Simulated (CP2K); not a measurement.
**PM6 run of [BF2]+ (SMILES F[B+]F)**

What is the vertical singlet–triplet gap of [BF2]+ at PM6? 

Program for the calculation: CP2K 2026.2.

10 further runs of the same task are left out: 7 that didn't finish, 3 set aside as unsound or not needed. Runs told in other sessions of the task aren't counted.

## Step 1: The system as given

The species is [BF2]+ (3 atoms), meant as a singlet with charge +1. As SMILES, `F[B+]F`. The coordinates come from a PBE0-D4/def2-TZVP relaxation.

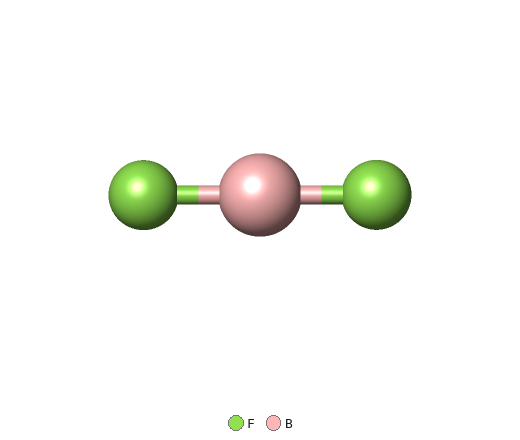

Viewed from a chosen angle; fluorine green, boron pink.

## Step 2: A single-point energy at PM6

Contents of run.inp:

```
&GLOBAL
 PROJECT_NAME run
 RUN_TYPE ENERGY
 PRINT_LEVEL MEDIUM
&END GLOBAL

&FORCE_EVAL
 METHOD QS
 &DFT
  CHARGE 1
  ! Quickstep
  &QS
   METHOD PM6
   EPS_DEFAULT 1.0E-10
   &SE
    &COULOMB
     CUTOFF [angstrom] 50
     RC_RANGE [angstrom] 0
    &END COULOMB
    &EXCHANGE
     CUTOFF [angstrom] 50
     RC_RANGE [angstrom] 0
    &END EXCHANGE
   &END SE
  &END QS
  ! isolated system
  &POISSON
   PERIODIC NONE
   POISSON_SOLVER ANALYTIC
  &END POISSON
  ! SCF settings
  &SCF
   SCF_GUESS ATOMIC
   EPS_SCF 1.0E-07
   MAX_SCF 100
   &DIAGONALIZATION
    ALGORITHM STANDARD
   &END DIAGONALIZATION
   &MIXING
    METHOD DIRECT_P_MIXING
    ALPHA 0.4
   &END MIXING
  &END SCF
  &PRINT
   &MOMENTS
    PERIODIC F
    REFERENCE COM
    MAX_MOMENT 1
   &END MOMENTS
   &MO ON
    ENERGIES T
    OCCUPATION_NUMBERS T
    NDIGITS 6
    &EACH
     QS_SCF 0
    &END EACH
    ADD_LAST NUMERIC
   &END MO
   &HIRSHFELD OFF
   &END HIRSHFELD
  &END PRINT
 &END DFT
 &SUBSYS
  &CELL
   ABC 16.7 18.3 16.6
   PERIODIC NONE
  &END CELL
  &COORD
   F      8.679715    10.290520     8.607700
   B      8.350005     9.150000     8.300000
   F      8.020285     8.009480     7.992300
  &END COORD
 &END SUBSYS
&END FORCE_EVAL
```

The run is started by

```console
$ OMP_NUM_THREADS=1 cp2k.psmp -i run.inp > run.out 2>&1
```

Log:

```text
CP2K| version string:                                       CP2K version 2026.2
[...]
 GLOBAL| Method name                                                        CP2K
[...]
 GLOBAL| Run type                                                         ENERGY
[...]
                             - Atoms:                                          3
[...]
                             - Spherical basis functions:                     12
[...]
 Number of electrons:                                                         16
[...]
     1 P_Mix/Diag. 0.40E+00    0.0     0.55202078       -33.5655502332 -3.36E+01
[...]
    15 DIIS/Diag.  0.16E-07    0.0     0.00000005       -36.4235681172 -9.95E-14
  *** SCF run converged in    15 steps ***
  Core-core repulsion energy [eV]:                            594.66655100821174
  Core Hamiltonian energy [eV]:                             -1641.81846576565317
  Two-electron integral energy [eV]:                          112.03244258741745
  Electronic energy [eV]:                                   -1585.80224447194450
  Total energy [eV]:                                         -991.13569346373265
  Atomic reference energy [eV]:                               993.37465620741966
  Heat of formation [kcal/mol]:                                51.63171153540446
[...]
 SE_DIPOLE| Moment [Debye]         -0.00003255      -0.00000454      -0.00000122
 SE_DIPOLE| Derivative [a.u.]       0.00000000       0.00000000       0.00000000
 ENERGY| Total FORCE_EVAL ( QS ) energy [hartree]            -36.423568117243292
[...]
```

Wall time 0.26 s (1 thread of Arm Neoverse V1, shared host).

## Step 3: The triplet, same level

Contents of qs.inp:

```
&GLOBAL
 PROJECT qs
 RUN_TYPE ENERGY
 PRINT_LEVEL MEDIUM
&END
&FORCE_EVAL
 METHOD QUICKSTEP
 &DFT
  CHARGE 1
  MULTIPLICITY 3
  SPIN_POLARIZED T
  # Quickstep
  &QS
   METHOD PM6
   EPS_DEFAULT 1.0E-10
   &SE
    &COULOMB
     CUTOFF [angstrom] 50
     RC_RANGE [angstrom] 0
    &END
    &EXCHANGE
     CUTOFF [angstrom] 50
     RC_RANGE [angstrom] 0
    &END
   &END
  &END
  # no periodic images
  &POISSON
   PERIODIC NONE
   POISSON_SOLVER ANALYTIC
  &END
  &SCF
   SCF_GUESS ATOMIC
   EPS_SCF 1.0E-07
   MAX_SCF 100
   &DIAGONALIZATION
    ALGORITHM STANDARD
   &END
   &MIXING
    METHOD DIRECT_P_MIXING
    ALPHA 0.4
   &END
  &END
  # extra output
  &PRINT
   &MOMENTS
    PERIODIC F
    REFERENCE COM
    MAX_MOMENT 1
   &END
   &MO ON
    ENERGIES T
    OCCUPATION_NUMBERS T
    NDIGITS 6
    &EACH
     QS_SCF 0
    &END
    ADD_LAST NUMERIC
   &END
   &HIRSHFELD OFF
   &END
  &END
 &END
 &SUBSYS
  # box in angstrom
  &CELL
   ABC [angstrom] 16.7 18.3 16.6
   PERIODIC NONE
  &END
  &COORD
   F      8.679715    10.290520     8.607700
   B      8.350005     9.150000     8.300000
   F      8.020285     8.009480     7.992300
  &END
 &END
&END
```

The run is started by

```console
$ OMP_NUM_THREADS=1 cp2k.psmp -i qs.inp -o qs.out
```

Log:

```text
CP2K| version string:                                       CP2K version 2026.2
[...]
 GLOBAL| Method name                                                        CP2K
[...]
 GLOBAL| Run type                                                         ENERGY
[...]
                             - Atoms:                                          3
[...]
                             - Spherical basis functions:                     12
[...]
 Number of electrons:                                                          9
[...]
     1 P_Mix/Diag. 0.40E+00    0.0     0.66666667       -33.5655502332 -3.36E+01
[...]
    26 DIIS/Diag.  0.23E-07    0.0     0.00000004       -36.1211590031  7.11E-15
  *** SCF run converged in    26 steps ***
  Core-core repulsion energy [eV]:                            594.66655100821174
  Core Hamiltonian energy [eV]:                             -1603.19205988554586
  Two-electron integral energy [eV]:                           51.23757180006069
  Electronic energy [eV]:                                   -1577.57327398551547
  Total energy [eV]:                                         -982.90672297730373
  Atomic reference energy [eV]:                               993.37465620741966
  Heat of formation [kcal/mol]:                               241.39629407999769
[...]
 SE_DIPOLE| Moment [Debye]         -0.00001468      -0.00004716      -0.00001273
 SE_DIPOLE| Derivative [a.u.]       0.00000000       0.00000000       0.00000000
 ENERGY| Total FORCE_EVAL ( QS ) energy [hartree]            -36.121159003109014
[...]
```

Wall time 0.3 s (1 thread of Arm Neoverse V1, shared host).

## Step 4: Results

Level: PM6.

| quantity | value |
| --- | --- |
| singlet: total energy | -36.42357 Eh |
| singlet: HOMO energy | -23.46 eV |
| singlet: heat of formation | 51.6 kcal/mol |
| triplet: total energy | -36.12116 Eh |
| triplet: HOMO energy (highest over α and β) | -15.00 eV |
| triplet: heat of formation | 241.4 kcal/mol |
| vertical energy of the triplet above the singlet | 8.229 eV |

What this shows: At this shape the triplet lies 8.23 eV (190 kcal/mol) above the singlet.
